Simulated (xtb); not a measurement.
**SnH₃ClO: geometry relaxation (part 3 of 3)**

SnH₃ClO, SMILES [OH][SnH2][Cl]; GFN0-xTB (xtb 6.7.1). 

Geometry of the input (Å):
```
O  -1.3664  -0.5008  -0.2841
Sn 0.2128  0.4085  0.1671
Cl 1.7481  -1.3561  0.6393
H  -1.4144  -1.2428  -1.0267
H  0.8120  1.2580  -1.1341
H  -0.1036  1.3076  1.5986
```

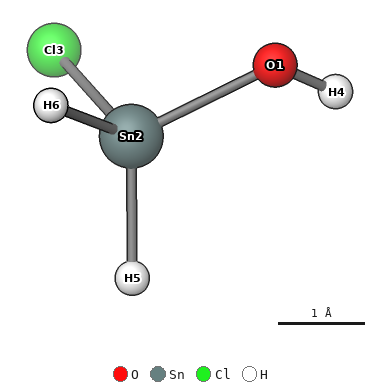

*The geometry at step 14 of the log (ball-and-stick view, seen at a tilt; atoms are numbered from 1 in the order of the input).*

Trajectory as extended XYZ, continued
```
6
Properties=species:S:1:pos:R:3 step=12 energy=-316.24640
O    -1.4128   -0.6210   -0.2087
Sn    0.2227    0.2997    0.1426
Cl    1.8028   -1.3070    0.7101
H    -1.4497   -1.0468   -1.0669
H     0.8077    1.2786   -1.0831
H    -0.0823    1.2708    1.4661
6
Properties=species:S:1:pos:R:3 step=13 energy=-316.24644
O    -1.4128   -0.6206   -0.2089
Sn    0.2236    0.3002    0.1425
Cl    1.8022   -1.3074    0.7098
H    -1.4490   -1.0470   -1.0657
H     0.8077    1.2788   -1.0838
H    -0.0833    1.2702    1.4664
6
Properties=species:S:1:pos:R:3 step=14 energy=-316.24646
O    -1.4109   -0.6252   -0.2074
Sn    0.2243    0.2988    0.1424
Cl    1.8031   -1.3071    0.7127
H    -1.4518   -1.0416   -1.0687
H     0.8058    1.2789   -1.0845
H    -0.0823    1.2706    1.4657
6
Properties=species:S:1:pos:R:3 step=15 energy=-316.24647
O    -1.4091   -0.6289   -0.2058
Sn    0.2244    0.2983    0.1428
Cl    1.8042   -1.3063    0.7142
H    -1.4538   -1.0365   -1.0712
H     0.8050    1.2772   -1.0853
H    -0.0825    1.2705    1.4655
6
Properties=species:S:1:pos:R:3 step=16 energy=-316.24647
O    -1.4087   -0.6308   -0.2056
Sn    0.2238    0.2980    0.1430
Cl    1.8049   -1.3054    0.7150
H    -1.4549   -1.0345   -1.0725
H     0.8049    1.2764   -1.0853
H    -0.0816    1.2706    1.4657
```

Results in brief

- outcome: converged
- electrons treated: 20
- total energy: −11.621843 hartree
- dispersion energy: −0.001159 hartree
- basis functions: 30
- HOMO: −11.79 eV
- LUMO: −6.52 eV
- dipole moment: 1.84 D
- hardware: 1 thread of Intel Xeon @ 2.70GHz, 189 GiB of memory available, shared host
- peak memory: 0.07 GiB

Notes

Settings noted for this run: method = gfn0-xtb; task = optimise; opt_level = vtight; x = {}; partner = base.

The xtb run behind this (6 atoms in its input) took 0.07 s on one thread of Intel Xeon at 2.7 GHz. Launch command: `xtb input.xyz -o vtight --gfn 0 > out.txt 2> xtb.err`. The machine was shared, so the time is rough.
